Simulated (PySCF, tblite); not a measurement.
# C₃H₁₀O₂Si: geometry, infrared bands and NMR shifts

What infrared bands and NMR shifts should C₃H₁₀O₂Si (`CC(C)O[SiH2]O`) show?

The runs use tblite 0.8.0 and PySCF 2.14.0, with density-fitted response routines of our own; the level of theory stands in each step. All values are computed, except where a source is named. Atoms are numbered from 0 throughout.

## 1. Starting geometry

16 atoms, charge 0, multiplicity 1; geometry from: force field or distance geometry start.

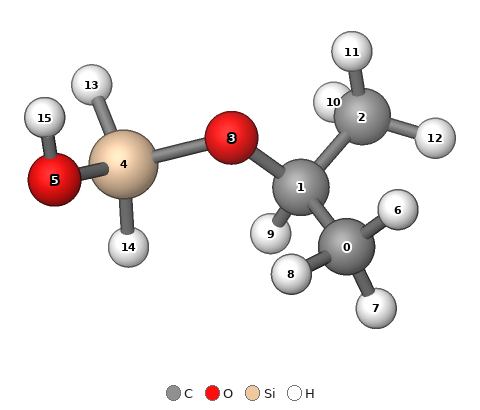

As it starts; carbon grey, oxygen red, silicon light orange, hydrogen white, atoms numbered; sticks join atoms by distance.

## 2. Geometry optimisation with GFN2-xTB

The job: settings as JSON, then the geometry in Å.

```
{"job": {"kind": "relax", "xc": "GFN2-xTB", "basis": "xTB"}, "charge": 0, "multiplicity": 1}
C     -1.320500    -1.264000    -0.164600
C     -0.654000     0.036300     0.145500
C     -1.428200     1.245700    -0.268000
O      0.531800     0.081100    -0.594100
Si     1.922400     0.165300     0.441000
O      3.030900    -0.977700    -0.209200
H     -1.883300    -1.269900    -1.128800
H     -1.954200    -1.558700     0.704700
H     -0.522600    -2.051400    -0.229500
H     -0.433900     0.066200     1.250500
H     -1.110100     2.076900     0.419800
H     -1.051400     1.547500    -1.266600
H     -2.523700     1.107000    -0.224300
H      2.469500     1.540400     0.355700
H      1.548500    -0.146000     1.816600
H      3.371200    -0.589700    -1.060000
```

Run with:

```
$ OMP_NUM_THREADS=1 python probes_run.py task.json out
```

This one command runs all jobs of the session in turn.

**Question.** This job is followed by: GFN2-xTB harmonic vibrations, gas phase; GIAO PBE0/pcSseg-1 NMR shielding, non-relativistic, gas phase. Predict these results of the whole session: strongest single infrared mode (GFN2-xTB); zero-point energy (GFN2-xTB); 13C shifts against TMS (PBE0/pcSseg-1, means over atoms taken as alike); 1H shifts against TMS (PBE0/pcSseg-1, means over atoms taken as alike); 17O shifts against H2O (PBE0/pcSseg-1); 29Si shifts against TMS (PBE0/pcSseg-1).

The runs gave:

| quantity | value |
| --- | --- |
| strongest single infrared mode (GFN2-xTB) | 840 cm⁻¹, 431 km/mol |
| zero-point energy (GFN2-xTB) | 79.4 kcal/mol |
| 13C shifts against TMS (PBE0/pcSseg-1, means over atoms taken as alike) | 66.5, 27.3 ppm |
| 1H shifts against TMS (PBE0/pcSseg-1, means over atoms taken as alike) | 5.04, 4.11, 1.44, 1.25 ppm |
| 17O shifts against H2O (PBE0/pcSseg-1) | 73.0, 27.9 ppm |
| 29Si shifts against TMS (PBE0/pcSseg-1) | -32.9 ppm |

**Reading.** Over 94 steps the energy fell by 1.013 eV; of the close pairs, O3–Si4 changed most, 1.736 to 1.622 Å. No mode is imaginary among the 42: a minimum at this level. The strongest single mode, at 840 cm⁻¹, is spread over several atoms, H15, H14, H13, Si4 among them. GFN2-xTB is a fitted tight-binding method: band positions and strengths are rough. Its intensities can rank the bands wrongly. C1 (sp3 CH bonded to O) lies farthest downfield among carbon, at 66.5 ppm; deshielded by the electronegative neighbour. At PBE0/pcSseg-1: Shielding is most anisotropic at O5 (span 100 ppm, paramagnetic term -80 ppm).

Wall times with 16 atoms in the input: PBE0/pcSseg-1 NMR shielding in PySCF, 35 s, on one thread of Arm Neoverse N1. The hosts were shared with other jobs.
